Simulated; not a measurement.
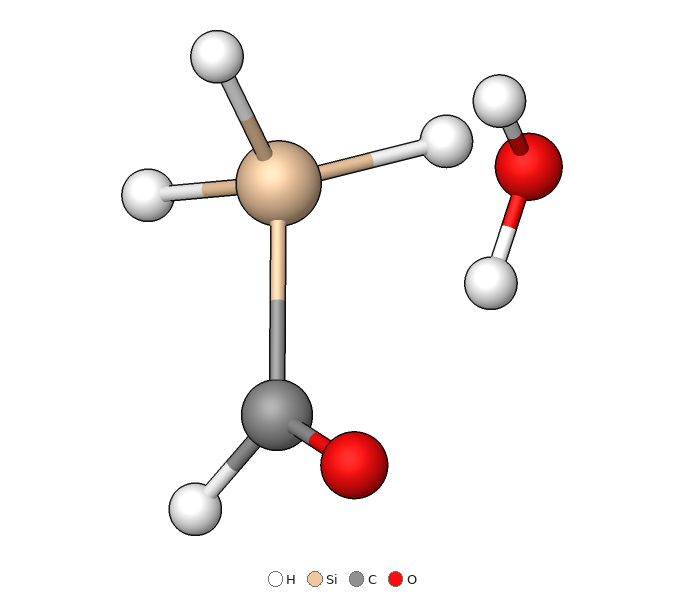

Sticks follow a distance rule. Harmonic vibrations computed with RKS PBE0-D4/def2-TZVP at a stationary point of the same level.

**How many imaginary frequencies does it have?**

A minimum: no imaginary frequency, and the lowest mode lies at 37 cm⁻¹.

**How many vibrational modes are there, and where do they lie?**

24 modes: 37, 82, 214, 232, 286, 360, 366, 488, 566, 643, 717, 885, 912, 932, 970, 1399, 1639, 1768, 2197, 2252, 2275, 2859, 3646, 3916 cm⁻¹.

Cost: the PBE0-D4/def2-TZVP vibrational analysis behind this (10 atoms in its input) took 69 s of wall time on 4 threads of Arm Neoverse V2. The host was shared with other jobs. The program was a development build.
